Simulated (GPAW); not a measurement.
GeBr2 (2H monolayer), treated twice.

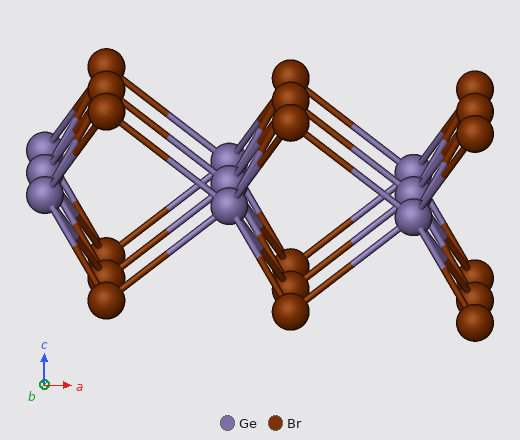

The structure (germanium purple, bromine brown). 3×3×1 cells are drawn.

The cell holds 3 atoms: 1 Ge and 2 Br. Cell: a = 3.942 Å, b = 3.942 Å, c = 14.100 Å, α = 90.0°, β = 90.0°, γ = 120.0°. Vacuum lies along c.

```
Ge Br
1.0
     3.94188    0.00000    0.00000
    -1.97094    3.41377    0.00000
     0.00000    0.00000   14.10000
Ge Br
1 2
Direct
  0.33333 0.66667 0.50000
  0.66667 0.33333 0.62481
  0.66667 0.33333 0.37519
```

The structure was relaxed with PBE. The runs that relaxed it are not among those shown.

The first (GPAW, one-shot HSE06 on PBE, PAW, 9×9×1 mesh, static) moved the gap on the mesh from 2.67 eV to 3.47 eV.

**Question.** What gap does the second give (GPAW, G0W0 on PBE, extrapolated in the cutoff, PAW, 9×9×1 mesh, screening to 80 eV, full frequency, Hilbert transform)?

4.28 eV, that is +0.81 eV from the first. The hybrid holds a fixed share of exchange, while G0W0 computes the screening of this system.

These stock PAW sets were not made for GW; the filled d or f shell of Br and Ge lies in the frozen core, which bears on start and correction.

In the G0W0, extrapolated in the cutoff run levels were corrected at 3 k points alone, so a gap called «on the mesh» is the least over those, and an edge elsewhere would be missed.

Wall times in the study that this comes from, which may hold more runs than are used here (GPAW, GeBr2, 3 atoms, k-mesh 9×9×1, cutoff 450 eV), all on 8 MPI ranks of Arm Neoverse V2, shared host:

| run | level | bands | screening cutoff | frequencies | wall time |
| --- | --- | --- | --- | --- | --- |
| SCF | PBE | – | – | – | 4.8 s |
| states at fixed density | PBE | 318 | – | – | 2.2 min |
| hybrid levels | HSE06 on PBE | – | – | – | 4 s |
| G0W0 | PBE | – | 80 eV | full frequency | 6.7 min |

Each time is that of one step. Some steps read the files of earlier runs, which need not all be listed here.

[Paths, hosts, dates, memory and timing lines, banners, echoed tables and standing remarks are left out of the program output.]

[Logs are printed without paths, hosts, clocks, repeated set-up lines and the standing remarks that a program may print on its own settings, such as how far it seeks lower states.]

[Runs of the session that timed out or met a known fault of the program may be left out.]

[Hosts, paths, dates, database ids (printed as entryN), source tags and the programs' standing remarks are cut or masked in the printed files.]
